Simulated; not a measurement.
Molecular dynamics of GeSiH$_{6}$Cl$_{2}$ (part 1 of 5)

System: GeSiH$_{6}$Cl$_{2}$.
Method: RKS PBE0/def2-SVP.

It belongs to a series of runs on one base structure; here: dynamics from the highest image of the converged band. Figures and captions count atoms from 1; the log counts them from 0 in places.

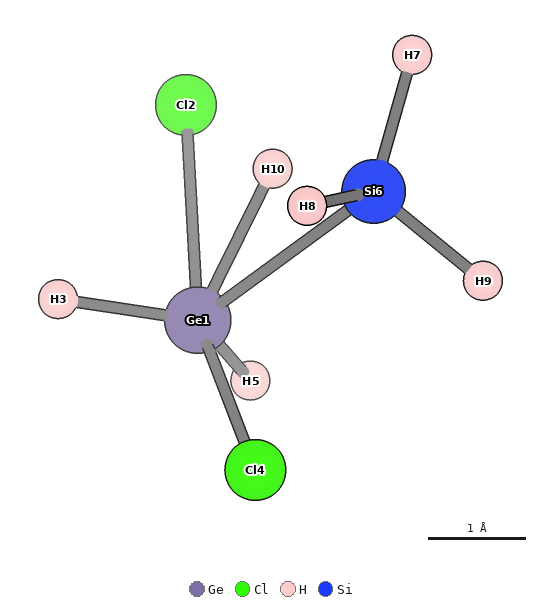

Figure 1. The starting structure (ball-and-stick view, seen at a tilt; atoms are numbered from 1 in the order of the input). Sticks mark near contacts.

## Input file
```yaml
crystal:
  periodic: [false, false, false]
  atoms:
    - { symbol: Ge, position_ang: [-0.045104, 0.209394, 0.046479] }
    - { symbol: Cl, position_ang: [1.022553, -0.843569, 2.13938] }
    - { symbol: H, position_ang: [0.944088, -0.590153, -0.785241] }
    - { symbol: Cl, position_ang: [-0.695337, 1.733767, -1.462394] }
    - { symbol: H, position_ang: [-1.395429, -0.22871, 0.589123] }
    - { symbol: Si, position_ang: [0.928956, 2.503047, 1.111515] }
    - { symbol: H, position_ang: [1.690859, 2.570768, 2.393939] }
    - { symbol: H, position_ang: [1.779512, 2.891197, -0.040055] }
    - { symbol: H, position_ang: [-0.367957, 3.214658, 1.219018] }
    - { symbol: H, position_ang: [0.860761, 0.8, 1.433235] }
basis:
  gaussian: { orbitals: def2-SVP }
hamiltonian:
  xc: pbe0
md:
  timestep: 0.5
  n_steps: 200
  ensemble: nve
  temperature: 300.0
  initial_velocities: maxwell_boltzmann
  seed: 5273
```

Machine: 4 threads of Arm Neoverse V1, 24 GiB of memory available, shared host.

Launched with:
```bash
dft run input.yaml --threads 4 --pin off --max-ram 5120MiB --backend cpu --events-out ev --progress --plain --runs-dir out
```

## What the program printed
```
Engine: dft, aarch64-unknown-linux-gnu
Functional definition: PBE0
  parameter a = 0.25
  parameter kappa = 0.804
  parameter beta = 0.06672455060314922
  exchange = (1 - a)*pbe_x(kappa = kappa, mu = beta*pi^2/3) + a*exact_x
  correlation = pbe_c(beta = beta)
1186 factors; integrals over basis functions are off by at most 4.2e-4 eV
mean field evaluation 1: about -89501.0428 eV, gradient 2.3e1 eV
mean field evaluation 2: about -89500.1990 eV, gradient 3.0e1 eV
mean field evaluation 4: about -89502.0780 eV, gradient 9.9e-1 eV
mean field evaluation 8: about -89502.0900 eV, gradient 1.1e-2 eV
mean field -89502.08995940 eV, -3289.1411393124 hartree, gradient 8.4e-5 eV, S^2 0.000000; 0 other end points of the search recorded, 0 dependent functions left out
the calculation of the forces begins
reference -89502.08998530 eV, -3289.1411402643 hartree; 43, 43 occupied and 73, 73 virtual orbitals, 1186 factors
md step     0: t =     0.00 fs  T =   300.0 K  F+E_penalty+E_count = -89502.08995940 eV  E_kin = 0.310224 eV  conserved = -89501.77973540 eV  (24 SCF iters)
these checks for a lower state are left out or cut short: starts, cluster_reference, orbital_swaps, neighbouring_geometries, increment
1186 factors; integrals over basis functions are off by at most 4.1e-4 eV
mean field evaluation 16: about -89502.0770 eV, gradient 1.7e-3 eV
mean field -89502.08681128 eV, -3289.1410236210 hartree, gradient 1.0e-5 eV, S^2 0.000000; 0 other end points of the search recorded, 0 dependent functions left out
the calculation of the forces begins
reference -89502.08683713 eV, -3289.1410245713 hartree; 43, 43 occupied and 73, 73 virtual orbitals, 1186 factors
md step     1: t =     0.50 fs  T =   297.0 K  F+E_penalty+E_count = -89502.08681128 eV  E_kin = 0.307096 eV  conserved = -89501.77971541 eV  (29 SCF iters)
[... from here on the SCF iterations and repeated set-up lines of each step are left out, up to the last step ...]
md step     2: t =     1.00 fs  T =   288.3 K  F+E_penalty+E_count = -89502.07780266 eV  E_kin = 0.298168 eV  conserved = -89501.77963435 eV  (28 SCF iters)
md step     3: t =     1.50 fs  T =   275.4 K  F+E_penalty+E_count = -89502.06425450 eV  E_kin = 0.284752 eV  conserved = -89501.77950276 eV  (29 SCF iters)
md step     4: t =     2.00 fs  T =   260.1 K  F+E_penalty+E_count = -89502.04827153 eV  E_kin = 0.268928 eV  conserved = -89501.77934334 eV  (30 SCF iters)
md step     5: t =     2.50 fs  T =   244.8 K  F+E_penalty+E_count = -89502.03237800 eV  E_kin = 0.253190 eV  conserved = -89501.77918816 eV  (30 SCF iters)
md step     6: t =     3.00 fs  T =   232.0 K  F+E_penalty+E_count = -89502.01901858 eV  E_kin = 0.239948 eV  conserved = -89501.77907064 eV  (25 SCF iters)
md step     7: t =     3.50 fs  T =   223.4 K  F+E_penalty+E_count = -89502.01004301 eV  E_kin = 0.231028 eV  conserved = -89501.77901543 eV  (25 SCF iters)
md step     8: t =     4.00 fs  T =   219.8 K  F+E_penalty+E_count = -89502.00632088 eV  E_kin = 0.227289 eV  conserved = -89501.77903198 eV  (25 SCF iters)
md step     9: t =     4.50 fs  T =   221.0 K  F+E_penalty+E_count = -89502.00759980 eV  E_kin = 0.228489 eV  conserved = -89501.77911038 eV  (24 SCF iters)
md step    10: t =     5.00 fs  T =   225.7 K  F+E_penalty+E_count = -89502.01265347 eV  E_kin = 0.233428 eV  conserved = -89501.77922560 eV  (25 SCF iters)
md step    11: t =     5.50 fs  T =   232.4 K  F+E_penalty+E_count = -89502.01966419 eV  E_kin = 0.240318 eV  conserved = -89501.77934580 eV  (29 SCF iters)
md step    12: t =     6.00 fs  T =   239.1 K  F+E_penalty+E_count = -89502.02671738 eV  E_kin = 0.247276 eV  conserved = -89501.77944137 eV  (29 SCF iters)
md step    13: t =     6.50 fs  T =   244.4 K  F+E_penalty+E_count = -89502.03226731 eV  E_kin = 0.252776 eV  conserved = -89501.77949113 eV  (29 SCF iters)
md step    14: t =     7.00 fs  T =   247.5 K  F+E_penalty+E_count = -89502.03546950 eV  E_kin = 0.255983 eV  conserved = -89501.77948659 eV  (29 SCF iters)
md step    15: t =     7.50 fs  T =   248.4 K  F+E_penalty+E_count = -89502.03632797 eV  E_kin = 0.256897 eV  conserved = -89501.77943053 eV  (28 SCF iters)
md step    16: t =     8.00 fs  T =   247.9 K  F+E_penalty+E_count = -89502.03566910 eV  E_kin = 0.256334 eV  conserved = -89501.77933498 eV  (29 SCF iters)
md step    17: t =     8.50 fs  T =   247.3 K  F+E_penalty+E_count = -89502.03497717 eV  E_kin = 0.255764 eV  conserved = -89501.77921356 eV  (27 SCF iters)
md step    18: t =     9.00 fs  T =   248.6 K  F+E_penalty+E_count = -89502.03615752 eV  E_kin = 0.257072 eV  conserved = -89501.77908509 eV  (29 SCF iters)
md step    19: t =     9.50 fs  T =   253.6 K  F+E_penalty+E_count = -89502.04124984 eV  E_kin = 0.262280 eV  conserved = -89501.77896964 eV  (29 SCF iters)
md step    20: t =    10.00 fs  T =   264.2 K  F+E_penalty+E_count = -89502.05212720 eV  E_kin = 0.273240 eV  conserved = -89501.77888729 eV  (26 SCF iters)
md step    21: t =    10.50 fs  T =   281.7 K  F+E_penalty+E_count = -89502.07018968 eV  E_kin = 0.291330 eV  conserved = -89501.77885935 eV  (26 SCF iters)
md step    22: t =    11.00 fs  T =   306.7 K  F+E_penalty+E_count = -89502.09604755 eV  E_kin = 0.317139 eV  conserved = -89501.77890896 eV  (26 SCF iters)
md step    23: t =    11.50 fs  T =   338.6 K  F+E_penalty+E_count = -89502.12919006 eV  E_kin = 0.350129 eV  conserved = -89501.77906105 eV  (26 SCF iters)
md step    24: t =    12.00 fs  T =   375.5 K  F+E_penalty+E_count = -89502.16765100 eV  E_kin = 0.388313 eV  conserved = -89501.77933809 eV  (25 SCF iters)
md step    25: t =    12.50 fs  T =   413.9 K  F+E_penalty+E_count = -89502.20773630 eV  E_kin = 0.427986 eV  conserved = -89501.77975057 eV  (27 SCF iters)
md step    26: t =    13.00 fs  T =   448.4 K  F+E_penalty+E_count = -89502.24397281 eV  E_kin = 0.463700 eV  conserved = -89501.78027238 eV  (28 SCF iters)
md step    27: t =    13.50 fs  T =   472.7 K  F+E_penalty+E_count = -89502.26962288 eV  E_kin = 0.488816 eV  conserved = -89501.78080704 eV  (28 SCF iters)
md step    28: t =    14.00 fs  T =   480.7 K  F+E_penalty+E_count = -89502.27824767 eV  E_kin = 0.497091 eV  conserved = -89501.78115695 eV  (28 SCF iters)
md step    29: t =    14.50 fs  T =   469.6 K  F+E_penalty+E_count = -89502.26664450 eV  E_kin = 0.485586 eV  conserved = -89501.78105838 eV  (28 SCF iters)
md step    30: t =    15.00 fs  T =   443.1 K  F+E_penalty+E_count = -89502.23854487 eV  E_kin = 0.458214 eV  conserved = -89501.78033117 eV  (28 SCF iters)
md step    31: t =    15.50 fs  T =   413.5 K  F+E_penalty+E_count = -89502.20676346 eV  E_kin = 0.427630 eV  conserved = -89501.77913308 eV  (27 SCF iters)
md step    32: t =    16.00 fs  T =   398.7 K  F+E_penalty+E_count = -89502.19033708 eV  E_kin = 0.412278 eV  conserved = -89501.77805888 eV  (28 SCF iters)
md step    33: t =    16.50 fs  T =   413.7 K  F+E_penalty+E_count = -89502.20563097 eV  E_kin = 0.427827 eV  conserved = -89501.77780446 eV  (28 SCF iters)
md step    34: t =    17.00 fs  T =   462.1 K  F+E_penalty+E_count = -89502.25641890 eV  E_kin = 0.477849 eV  conserved = -89501.77857031 eV  (28 SCF iters)
md step    35: t =    17.50 fs  T =   533.1 K  F+E_penalty+E_count = -89502.33112839 eV  E_kin = 0.551257 eV  conserved = -89501.77987115 eV  (28 SCF iters)
md step    36: t =    18.00 fs  T =   608.1 K  F+E_penalty+E_count = -89502.40980077 eV  E_kin = 0.628812 eV  conserved = -89501.78098830 eV  (28 SCF iters)
md step    37: t =    18.50 fs  T =   670.2 K  F+E_penalty+E_count = -89502.47458972 eV  E_kin = 0.693080 eV  conserved = -89501.78150978 eV  (26 SCF iters)
md step    38: t =    19.00 fs  T =   710.5 K  F+E_penalty+E_count = -89502.51617619 eV  E_kin = 0.734726 eV  conserved = -89501.78145051 eV  (28 SCF iters)
md step    39: t =    19.50 fs  T =   728.2 K  F+E_penalty+E_count = -89502.53403515 eV  E_kin = 0.752989 eV  conserved = -89501.78104570 eV  (28 SCF iters)
md step    40: t =    20.00 fs  T =   727.9 K  F+E_penalty+E_count = -89502.53323725 eV  E_kin = 0.752707 eV  conserved = -89501.78053055 eV  (28 SCF iters)
md step    41: t =    20.50 fs  T =   716.5 K  F+E_penalty+E_count = -89502.52097469 eV  E_kin = 0.740927 eV  conserved = -89501.78004782 eV  (29 SCF iters)
md step    42: t =    21.00 fs  T =   700.8 K  F+E_penalty+E_count = -89502.50431680 eV  E_kin = 0.724667 eV  conserved = -89501.77965022 eV  (28 SCF iters)
md step    43: t =    21.50 fs  T =   686.5 K  F+E_penalty+E_count = -89502.48927046 eV  E_kin = 0.709931 eV  conserved = -89501.77933937 eV  (29 SCF iters)
md step    44: t =    22.00 fs  T =   678.4 K  F+E_penalty+E_count = -89502.48064079 eV  E_kin = 0.701540 eV  conserved = -89501.77910040 eV  (28 SCF iters)
md step    45: t =    22.50 fs  T =   680.1 K  F+E_penalty+E_count = -89502.48219071 eV  E_kin = 0.703270 eV  conserved = -89501.77892112 eV  (29 SCF iters)
md step    46: t =    23.00 fs  T =   694.3 K  F+E_penalty+E_count = -89502.49678497 eV  E_kin = 0.717983 eV  conserved = -89501.77880150 eV  (28 SCF iters)
md step    47: t =    23.50 fs  T =   723.0 K  F+E_penalty+E_count = -89502.52636086 eV  E_kin = 0.747604 eV  conserved = -89501.77875677 eV  (28 SCF iters)
md step    48: t =    24.00 fs  T =   766.7 K  F+E_penalty+E_count = -89502.57167162 eV  E_kin = 0.792851 eV  conserved = -89501.77882050 eV  (28 SCF iters)
md step    49: t =    24.50 fs  T =   824.7 K  F+E_penalty+E_count = -89502.63179647 eV  E_kin = 0.852759 eV  conserved = -89501.77903742 eV  (28 SCF iters)
md step    50: t =    25.00 fs  T =   893.6 K  F+E_penalty+E_count = -89502.70349467 eV  E_kin = 0.924043 eV  conserved = -89501.77945171 eV  (28 SCF iters)
md step    51: t =    25.50 fs  T =   967.5 K  F+E_penalty+E_count = -89502.78059420 eV  E_kin = 1.000510 eV  conserved = -89501.78008382 eV  (28 SCF iters)
md step    52: t =    26.00 fs  T =  1037.6 K  F+E_penalty+E_count = -89502.85381814 eV  E_kin = 1.072938 eV  conserved = -89501.78088035 eV  (28 SCF iters)
md step    53: t =    26.50 fs  T =  1092.9 K  F+E_penalty+E_count = -89502.91176997 eV  E_kin = 1.130118 eV  conserved = -89501.78165159 eV  (28 SCF iters)
md step    54: t =    27.00 fs  T =  1123.6 K  F+E_penalty+E_count = -89502.94394895 eV  E_kin = 1.161910 eV  conserved = -89501.78203926 eV  (28 SCF iters)
md step    55: t =    27.50 fs  T =  1126.1 K  F+E_penalty+E_count = -89502.94608904 eV  E_kin = 1.164466 eV  conserved = -89501.78162315 eV  (28 SCF iters)
md step    56: t =    28.00 fs  T =  1108.0 K  F+E_penalty+E_count = -89502.92601406 eV  E_kin = 1.145755 eV  conserved = -89501.78025886 eV  (25 SCF iters)
md step    57: t =    28.50 fs  T =  1089.4 K  F+E_penalty+E_count = -89502.90503027 eV  E_kin = 1.126541 eV  conserved = -89501.77848886 eV  (27 SCF iters)
md step    58: t =    29.00 fs  T =  1094.7 K  F+E_penalty+E_count = -89502.90945704 eV  E_kin = 1.132002 eV  conserved = -89501.77745520 eV  (27 SCF iters)
md step    59: t =    29.50 fs  T =  1137.5 K  F+E_penalty+E_count = -89502.95425976 eV  E_kin = 1.176267 eV  conserved = -89501.77799246 eV  (27 SCF iters)
md step    60: t =    30.00 fs  T =  1210.4 K  F+E_penalty+E_count = -89503.03145915 eV  E_kin = 1.251681 eV  conserved = -89501.77977827 eV  (27 SCF iters)
md step    61: t =    30.50 fs  T =  1289.1 K  F+E_penalty+E_count = -89503.11468150 eV  E_kin = 1.333025 eV  conserved = -89501.78165619 eV  (28 SCF iters)
md step    62: t =    31.00 fs  T =  1347.0 K  F+E_penalty+E_count = -89503.17554627 eV  E_kin = 1.392858 eV  conserved = -89501.78268796 eV  (28 SCF iters)
md step    63: t =    31.50 fs  T =  1368.2 K  F+E_penalty+E_count = -89503.19755624 eV  E_kin = 1.414871 eV  conserved = -89501.78268552 eV  (28 SCF iters)
md step    64: t =    32.00 fs  T =  1351.5 K  F+E_penalty+E_count = -89503.17957668 eV  E_kin = 1.397599 eV  conserved = -89501.78197723 eV  (28 SCF iters)
md step    65: t =    32.50 fs  T =  1306.0 K  F+E_penalty+E_count = -89503.13153840 eV  E_kin = 1.350550 eV  conserved = -89501.78098799 eV  (28 SCF iters)
md step    66: t =    33.00 fs  T =  1245.7 K  F+E_penalty+E_count = -89503.06820776 eV  E_kin = 1.288184 eV  conserved = -89501.78002395 eV  (28 SCF iters)
md step    67: t =    33.50 fs  T =  1184.8 K  F+E_penalty+E_count = -89503.00442855 eV  E_kin = 1.225186 eV  conserved = -89501.77924214 eV  (28 SCF iters)
md step    68: t =    34.00 fs  T =  1135.1 K  F+E_penalty+E_count = -89502.95250633 eV  E_kin = 1.173808 eV  conserved = -89501.77869794 eV  (28 SCF iters)
md step    69: t =    34.50 fs  T =  1105.1 K  F+E_penalty+E_count = -89502.92115373 eV  E_kin = 1.142758 eV  conserved = -89501.77839527 eV  (28 SCF iters)
md step    70: t =    35.00 fs  T =  1099.5 K  F+E_penalty+E_count = -89502.91528435 eV  E_kin = 1.136965 eV  conserved = -89501.77831893 eV  (27 SCF iters)
md step    71: t =    35.50 fs  T =  1119.6 K  F+E_penalty+E_count = -89502.93617294 eV  E_kin = 1.157723 eV  conserved = -89501.77844963 eV  (27 SCF iters)
md step    72: t =    36.00 fs  T =  1163.3 K  F+E_penalty+E_count = -89502.98171213 eV  E_kin = 1.202934 eV  conserved = -89501.77877824 eV  (27 SCF iters)
md step    73: t =    36.50 fs  T =  1225.5 K  F+E_penalty+E_count = -89503.04658420 eV  E_kin = 1.267277 eV  conserved = -89501.77930749 eV  (27 SCF iters)
md step    74: t =    37.00 fs  T =  1298.0 K  F+E_penalty+E_count = -89503.12229394 eV  E_kin = 1.342249 eV  conserved = -89501.78004518 eV  (27 SCF iters)
md step    75: t =    37.50 fs  T =  1369.5 K  F+E_penalty+E_count = -89503.19719349 eV  E_kin = 1.416217 eV  conserved = -89501.78097658 eV  (24 SCF iters)
md step    76: t =    38.00 fs  T =  1426.4 K  F+E_penalty+E_count = -89503.25696616 eV  E_kin = 1.474969 eV  conserved = -89501.78199745 eV  (27 SCF iters)
md step    77: t =    38.50 fs  T =  1454.1 K  F+E_penalty+E_count = -89503.28651095 eV  E_kin = 1.503675 eV  conserved = -89501.78283593 eV  (26 SCF iters)
md step    78: t =    39.00 fs  T =  1442.2 K  F+E_penalty+E_count = -89503.27433249 eV  E_kin = 1.491315 eV  conserved = -89501.78301728 eV  (25 SCF iters)
md step    79: t =    39.50 fs  T =  1390.2 K  F+E_penalty+E_count = -89503.21961691 eV  E_kin = 1.437570 eV  conserved = -89501.78204726 eV  (25 SCF iters)
md step    80: t =    40.00 fs  T =  1314.2 K  F+E_penalty+E_count = -89503.13895335 eV  E_kin = 1.359038 eV  conserved = -89501.77991568 eV  (26 SCF iters)
md step    81: t =    40.50 fs  T =  1245.4 K  F+E_penalty+E_count = -89503.06541200 eV  E_kin = 1.287830 eV  conserved = -89501.77758243 eV  (27 SCF iters)
md step    82: t =    41.00 fs  T =  1215.9 K  F+E_penalty+E_count = -89503.03387372 eV  E_kin = 1.257286 eV  conserved = -89501.77658734 eV  (28 SCF iters)
md step    83: t =    41.50 fs  T =  1239.1 K  F+E_penalty+E_count = -89503.05901660 eV  E_kin = 1.281354 eV  conserved = -89501.77766285 eV  (28 SCF iters)
md step    84: t =    42.00 fs  T =  1300.8 K  F+E_penalty+E_count = -89503.12507692 eV  E_kin = 1.345131 eV  conserved = -89501.77994617 eV  (28 SCF iters)
md step    85: t =    42.50 fs  T =  1369.3 K  F+E_penalty+E_count = -89503.19786436 eV  E_kin = 1.415943 eV  conserved = -89501.78192135 eV  (28 SCF iters)
md step    86: t =    43.00 fs  T =  1415.6 K  F+E_penalty+E_count = -89503.24658426 eV  E_kin = 1.463860 eV  conserved = -89501.78272470 eV  (28 SCF iters)
md step    87: t =    43.50 fs  T =  1426.0 K  F+E_penalty+E_count = -89503.25706052 eV  E_kin = 1.474606 eV  conserved = -89501.78245434 eV  (28 SCF iters)
md step    88: t =    44.00 fs  T =  1402.0 K  F+E_penalty+E_count = -89503.23144721 eV  E_kin = 1.449829 eV  conserved = -89501.78161803 eV  (28 SCF iters)
md step    89: t =    44.50 fs  T =  1354.4 K  F+E_penalty+E_count = -89503.18124786 eV  E_kin = 1.400580 eV  conserved = -89501.78066797 eV  (28 SCF iters)
md step    90: t =    45.00 fs  T =  1296.5 K  F+E_penalty+E_count = -89503.12052365 eV  E_kin = 1.340674 eV  conserved = -89501.77984930 eV  (28 SCF iters)
md step    91: t =    45.50 fs  T =  1240.4 K  F+E_penalty+E_count = -89503.06191009 eV  E_kin = 1.282673 eV  conserved = -89501.77923719 eV  (28 SCF iters)
md step    92: t =    46.00 fs  T =  1195.6 K  F+E_penalty+E_count = -89503.01513293 eV  E_kin = 1.236307 eV  conserved = -89501.77882614 eV  (28 SCF iters)
md step    93: t =    46.50 fs  T =  1168.5 K  F+E_penalty+E_count = -89502.98686256 eV  E_kin = 1.208273 eV  conserved = -89501.77858993 eV  (24 SCF iters)
md step    94: t =    47.00 fs  T =  1162.8 K  F+E_penalty+E_count = -89502.98098173 eV  E_kin = 1.202468 eV  conserved = -89501.77851412 eV  (27 SCF iters)
md step    95: t =    47.50 fs  T =  1179.9 K  F+E_penalty+E_count = -89502.99873060 eV  E_kin = 1.220119 eV  conserved = -89501.77861174 eV  (27 SCF iters)
md step    96: t =    48.00 fs  T =  1218.1 K  F+E_penalty+E_count = -89503.03849768 eV  E_kin = 1.259576 eV  conserved = -89501.77892191 eV  (27 SCF iters)
md step    97: t =    48.50 fs  T =  1272.4 K  F+E_penalty+E_count = -89503.09527304 eV  E_kin = 1.315777 eV  conserved = -89501.77949572 eV  (27 SCF iters)
md step    98: t =    49.00 fs  T =  1334.2 K  F+E_penalty+E_count = -89503.16001471 eV  E_kin = 1.379657 eV  conserved = -89501.78035785 eV  (27 SCF iters)
md step    99: t =    49.50 fs  T =  1390.7 K  F+E_penalty+E_count = -89503.21952770 eV  E_kin = 1.438091 eV  conserved = -89501.78143690 eV  (27 SCF iters)
md step   100: t =    50.00 fs  T =  1426.8 K  F+E_penalty+E_count = -89503.25789445 eV  E_kin = 1.475420 eV  conserved = -89501.78247493 eV  (27 SCF iters)
md step   101: t =    50.50 fs  T =  1429.0 K  F+E_penalty+E_count = -89503.26072019 eV  E_kin = 1.477742 eV  conserved = -89501.78297769 eV  (27 SCF iters)
md step   102: t =    51.00 fs  T =  1392.8 K  F+E_penalty+E_count = -89503.22262891 eV  E_kin = 1.440263 eV  conserved = -89501.78236581 eV  (27 SCF iters)
md step   103: t =    51.50 fs  T =  1329.5 K  F+E_penalty+E_count = -89503.15534250 eV  E_kin = 1.374861 eV  conserved = -89501.78048153 eV  (27 SCF iters)
md step   104: t =    52.00 fs  T =  1267.5 K  F+E_penalty+E_count = -89503.08889080 eV  E_kin = 1.310735 eV  conserved = -89501.77815559 eV  (27 SCF iters)
md step   105: t =    52.50 fs  T =  1239.2 K  F+E_penalty+E_count = -89503.05846096 eV  E_kin = 1.281475 eV  conserved = -89501.77698622 eV  (27 SCF iters)
md step   106: t =    53.00 fs  T =  1260.5 K  F+E_penalty+E_count = -89503.08134806 eV  E_kin = 1.303433 eV  conserved = -89501.77791522 eV  (27 SCF iters)
md step   107: t =    53.50 fs  T =  1318.6 K  F+E_penalty+E_count = -89503.14376012 eV  E_kin = 1.363562 eV  conserved = -89501.78019849 eV  (27 SCF iters)
md step   108: t =    54.00 fs  T =  1381.9 K  F+E_penalty+E_count = -89503.21120986 eV  E_kin = 1.428977 eV  conserved = -89501.78223329 eV  (27 SCF iters)
md step   109: t =    54.50 fs  T =  1420.1 K  F+E_penalty+E_count = -89503.25155687 eV  E_kin = 1.468524 eV  conserved = -89501.78303267 eV  (28 SCF iters)
md step   110: t =    55.00 fs  T =  1419.2 K  F+E_penalty+E_count = -89503.25022879 eV  E_kin = 1.467585 eV  conserved = -89501.78264374 eV  (28 SCF iters)
```

The PBE0/def2-SVP dynamics run behind this (10 atoms in its input) took 7.2 min of wall time on 4 threads of Arm Neoverse V1. The machine was shared with other jobs. The program was a development build.
